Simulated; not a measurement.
# Calculations on SiCF7

Part 1: Relaxation

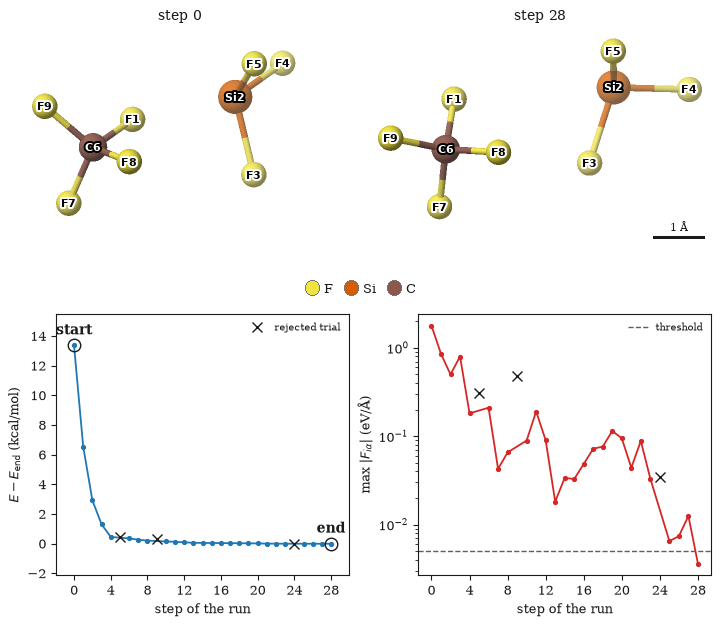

First and last geometry of a relaxation of SiCF7 (multiplicity 2) (started from a transition state, displaced along its imaginary mode), with the history of the run. Style: ball-and-stick. Shown at a tilt.

Theory: UKS PBE0-D4/def2-TZVP.

Input
```yaml
crystal:
  periodic: [false, false, false]
  atoms:
    - {symbol: F, position_ang: [-0.494187, -0.194436, 0.450705]}
    - {symbol: Si, position_ang: [-0.393109, 0.503033, -1.667185]}
    - {symbol: F, position_ang: [0.708980, -0.592478, -1.968518]}
    - {symbol: F, position_ang: [-1.084521, 0.888929, -3.023595]}
    - {symbol: F, position_ang: [0.367387, 1.803314, -1.160502]}
    - {symbol: C, position_ang: [0.071105, -0.521085, 1.574944]}
    - {symbol: F, position_ang: [0.135183, -1.822768, 1.645664]}
    - {symbol: F, position_ang: [1.290484, -0.023797, 1.582140]}
    - {symbol: F, position_ang: [-0.601124, -0.040613, 2.566347]}
basis:
  gaussian: {orbitals: def2-TZVP}
magnetization: {spin_polarized: true, initial_magnetization: 1}
hamiltonian: {xc: pbe0, dispersion: d4}
relax: {f_tol: 0.005, max_steps: 200}
```

Run as
```bash
dft run in.yaml --threads 4 --pin off --events-out ev --progress --plain --max-ram 66560MiB --backend cuda --devices 0, --max-vram 37GiB
```

**Did the run converge, and what did it change?**

It converged. The energy falls by 13.4 kcal/mol in 25 accepted moves (28 points after the start). Largest force component: 1.8 eV/Å at the start, 0.0036 eV/Å at the end. The line search rejected the trial steps at points 5, 9, 24 of the run, counted from 0. The atom that moves furthest after the best rigid fit is F4 (1.09 Å). By element the largest moves are F 1.09 Å, Si 0.50 Å, C 0.18 Å. Near-neighbour distances that change, for instance: F1–Si2 2.232 → 3.392 Å, C6–F9 1.291 → 1.318 Å, F1–C6 1.300 → 1.323 Å, C6–F7 1.305 → 1.316 Å.

```json
{"step": "0", "E − E(0), kcal/mol": "0.00", "largest force component, eV/Å": "1.7831", "note": ""}
{"step": "1", "E − E(0), kcal/mol": "-6.82", "largest force component, eV/Å": "0.8559", "note": ""}
{"step": "2", "E − E(0), kcal/mol": "-10.44", "largest force component, eV/Å": "0.4994", "note": ""}
{"step": "3", "E − E(0), kcal/mol": "-12.06", "largest force component, eV/Å": "0.7975", "note": ""}
{"step": "4", "E − E(0), kcal/mol": "-12.90", "largest force component, eV/Å": "0.1815", "note": ""}
{"step": "5", "E − E(0), kcal/mol": "-12.88", "largest force component, eV/Å": "0.3091", "note": "rejected"}
{"step": "6", "E − E(0), kcal/mol": "-13.01", "largest force component, eV/Å": "0.2101", "note": ""}
{"step": "7", "E − E(0), kcal/mol": "-13.09", "largest force component, eV/Å": "0.0426", "note": ""}
{"step": "8", "E − E(0), kcal/mol": "-13.15", "largest force component, eV/Å": "0.0655", "note": ""}
{"step": "9", "E − E(0), kcal/mol": "-13.03", "largest force component, eV/Å": "0.4841", "note": "rejected"}
{"step": "10", "E − E(0), kcal/mol": "-13.21", "largest force component, eV/Å": "0.0894", "note": ""}
{"step": "11", "E − E(0), kcal/mol": "-13.23", "largest force component, eV/Å": "0.1903", "note": ""}
{"step": "12", "E − E(0), kcal/mol": "-13.27", "largest force component, eV/Å": "0.0901", "note": ""}
{"step": "13", "E − E(0), kcal/mol": "-13.30", "largest force component, eV/Å": "0.0182", "note": ""}
{"step": "14", "E − E(0), kcal/mol": "-13.31", "largest force component, eV/Å": "0.0337", "note": ""}
{"step": "15", "E − E(0), kcal/mol": "-13.31", "largest force component, eV/Å": "0.0327", "note": ""}
{"step": "16", "E − E(0), kcal/mol": "-13.32", "largest force component, eV/Å": "0.0485", "note": ""}
{"step": "17", "E − E(0), kcal/mol": "-13.33", "largest force component, eV/Å": "0.0722", "note": ""}
{"step": "18", "E − E(0), kcal/mol": "-13.33", "largest force component, eV/Å": "0.0763", "note": ""}
{"step": "19", "E − E(0), kcal/mol": "-13.34", "largest force component, eV/Å": "0.1147", "note": ""}
{"step": "20", "E − E(0), kcal/mol": "-13.34", "largest force component, eV/Å": "0.0945", "note": ""}
{"step": "21", "E − E(0), kcal/mol": "-13.36", "largest force component, eV/Å": "0.0440", "note": ""}
{"step": "22", "E − E(0), kcal/mol": "-13.36", "largest force component, eV/Å": "0.0883", "note": ""}
{"step": "23", "E − E(0), kcal/mol": "-13.36", "largest force component, eV/Å": "0.0330", "note": ""}
{"step": "24", "E − E(0), kcal/mol": "-13.36", "largest force component, eV/Å": "0.0342", "note": "rejected"}
{"step": "25", "E − E(0), kcal/mol": "-13.36", "largest force component, eV/Å": "0.0065", "note": ""}
{"step": "26", "E − E(0), kcal/mol": "-13.37", "largest force component, eV/Å": "0.0074", "note": ""}
{"step": "27", "E − E(0), kcal/mol": "-13.37", "largest force component, eV/Å": "0.0125", "note": ""}
{"step": "28", "E − E(0), kcal/mol": "-13.37", "largest force component, eV/Å": "0.0036", "note": ""}
```

Limits of the set-up: the start holds two separate molecules, 2.2 Å apart at their closest, whose relative position is a soft coordinate.

Part 2: Relaxation

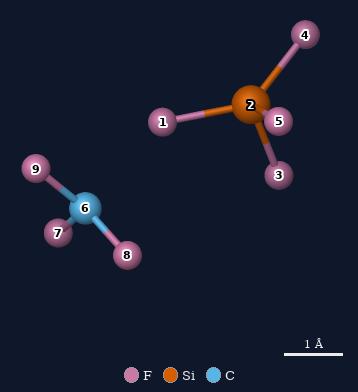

Starting structure of SiCF7 (multiplicity 2) (started from a transition state, displaced along its imaginary mode). A ball-and-stick model, seen from a free direction.

The calculation used UKS PBE0-D4/def2-TZVP.

The input:
```yaml
crystal:
  periodic: [false, false, false]
  atoms:
    - {symbol: F, position_ang: [-0.702483, -0.080893, -0.100403]}
    - {symbol: Si, position_ang: [-0.354410, 0.490711, -1.511549]}
    - {symbol: F, position_ang: [0.741929, -0.563316, -1.974587]}
    - {symbol: F, position_ang: [-1.144801, 0.816735, -2.881432]}
    - {symbol: F, position_ang: [0.407085, 1.832757, -1.161076]}
    - {symbol: C, position_ang: [0.189909, -0.576356, 1.714302]}
    - {symbol: F, position_ang: [0.141140, -1.861666, 1.725481]}
    - {symbol: F, position_ang: [1.347601, -0.055556, 1.628819]}
    - {symbol: F, position_ang: [-0.625770, -0.002316, 2.560445]}
basis:
  gaussian: {orbitals: def2-TZVP}
magnetization: {spin_polarized: true, initial_magnetization: 1}
hamiltonian: {xc: pbe0, dispersion: d4}
relax: {f_tol: 0.005, max_steps: 200}
```

Command:
```bash
dft run in.yaml --threads 4 --pin off --events-out ev --progress --plain --max-ram 66560MiB --backend cuda --devices 0, --max-vram 37GiB
```

Predict the outcome.

Answer. The energy falls by 150.0 kJ/mol in 26 accepted moves (29 points after the start). The largest force component goes from 2.7 to 0.0017 eV/Å. The line search rejected the trial steps at points 10, 13, 15 of the run, counted from 0. The atom that moves furthest after the best rigid fit is F1 (1.22 Å). By element the largest moves are F 1.22 Å, C 0.26 Å, Si 0.07 Å. Some distances before and after: Si2–F4 1.615 → 1.562 Å, C6–F8 1.272 → 1.311 Å, Si2–F3 1.590 → 1.562 Å, C6–F7 1.286 → 1.311 Å. Bond angles that change, for instance: F1–Si2–F4 137.0° → 109.4°, F1–Si2–F3 100.0° → 109.6°, F1–Si2–F5 102.6° → 109.6°. The run took about 90 s of wall time on a shared GPU.

History of the run:

| step | E − E(0), kJ/mol | largest force component, eV/Å | note |
| --- | --- | --- | --- |
| 0 | 0.00 | 2.7148 |  |
| 1 | -80.33 | 2.2475 |  |
| 2 | -121.61 | 1.1773 |  |
| 3 | -141.94 | 0.5309 |  |
| 4 | -146.61 | 0.2646 |  |
| 5 | -147.70 | 0.0708 |  |
| 6 | -147.75 | 0.1958 |  |
| 7 | -148.05 | 0.2348 |  |
| 8 | -148.46 | 0.1978 |  |
| 9 | -149.35 | 0.1758 |  |
| 10 | -149.14 | 0.3633 | rejected |
| 11 | -149.72 | 0.1281 |  |
| 12 | -149.82 | 0.1413 |  |
| 13 | -148.64 | 0.5388 | rejected |
| 14 | -149.93 | 0.0302 |  |
| 15 | -149.89 | 0.1675 | rejected |
| 16 | -149.95 | 0.0068 |  |
| 17 | -149.97 | 0.0133 |  |
| 18 | -149.98 | 0.0253 |  |
| 19 | -149.99 | 0.0368 |  |
| 20 | -150.00 | 0.0439 |  |
| 21 | -150.00 | 0.0401 |  |
| 22 | -150.01 | 0.0336 |  |
| 23 | -150.01 | 0.0322 |  |
| 24 | -150.02 | 0.0268 |  |
| 25 | -150.02 | 0.0196 |  |
| 26 | -150.02 | 0.0136 |  |
| 27 | -150.02 | 0.0106 |  |
| 28 | -150.03 | 0.0061 |  |
| 29 | -150.03 | 0.0017 |  |

The structure at the end:

```xyz
9

F    -1.6659   -0.1282   -0.8518
Si   -0.4062    0.4704   -1.5561
F     0.7215   -0.6091   -1.6196
F    -0.7837    0.9092   -3.0064
F     0.1010    1.7125   -0.7553
C     0.4375   -0.5069    1.6766
F     0.2033   -1.7938    1.7677
F     1.7090   -0.2345    1.8447
F    -0.3164    0.1805    2.5003
```

After the run, drawn alike:

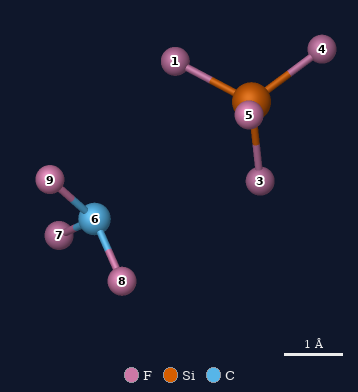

Part 3: Reaction

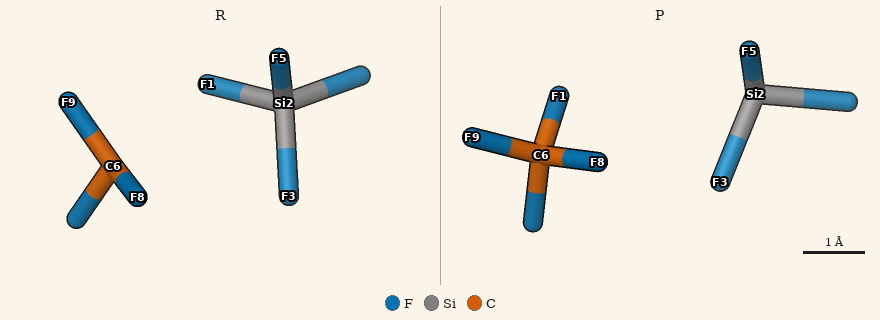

Reactant (R) and product (P) of one elementary step of SiCF7 (multiplicity 2). A stick model, seen at a tilt.

Stationary points at PBE0-D4/def2-TZVP, single-point energies with CCSD(T)/CBS, B3LYP-D4, r2SCAN-D4, RPA@PBE, PBE0-D4, BHLYP-D4 (def2-TZVPP where no basis is named). The energies are electronic, without zero-point or thermal terms, and both ends are the minima reached downhill from the saddle, with any fragments still in contact. CCSD(T)/CBS stands for a frozen-core estimate: MP2 correlation extrapolated from def2-TZVPP and def2-QZVPP, CCSD(T) minus MP2 from the smaller set.

### What is the transition state like, and how high is the barrier?

Counted by bonded pieces, R holds CF₃ + SiF₄ and P holds CF₄ + SiF₃. From R over the saddle to P, a bond forms: C–F (3.31 → 1.69 → 1.32 Å). A bond breaks: F–Si (1.56 → 1.89 → 3.39 Å). The saddle has one imaginary mode, 751i cm⁻¹. With CCSD(T)/CBS the barrier is 72.0 kcal/mol from R and 37.1 kcal/mol from P, and P lies 34.9 kcal/mol above R.

```
      level  barrier from R (kcal/mol)  barrier from P (kcal/mol)  P less R (kcal/mol)
CCSD(T)/CBS                       72.0                       37.1                 34.9
   B3LYP-D4                       61.5                       27.4                 34.1
  r2SCAN-D4                       58.3                       25.1                 33.2
    RPA@PBE                       66.1                       33.6                 32.5
    PBE0-D4                       61.5                       30.7                 30.8
   BHLYP-D4                       74.0                       38.1                 35.9
```

Against CCSD(T)/CBS, BHLYP-D4 comes closest on the barrier from R (+2.0 kcal/mol) and r2SCAN-D4 misses most (−13.7 kcal/mol).

The saddle point in the same view, with dashed sticks for the bonds that form or break:

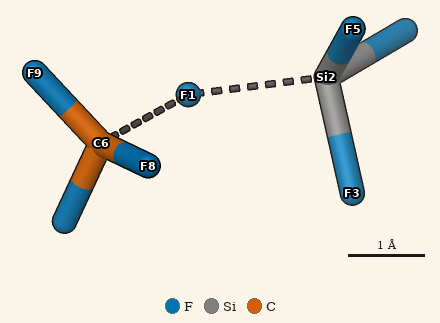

Limits of the set-up: the start holds two separate molecules, 3.3 Å apart at their closest, whose relative position is a soft coordinate.

Hardware used for the timed runs behind this: one NVIDIA H100 GPU, with 4 threads of AMD EPYC 7R13. The hosts and some GPUs were shared, and the program was a development build.
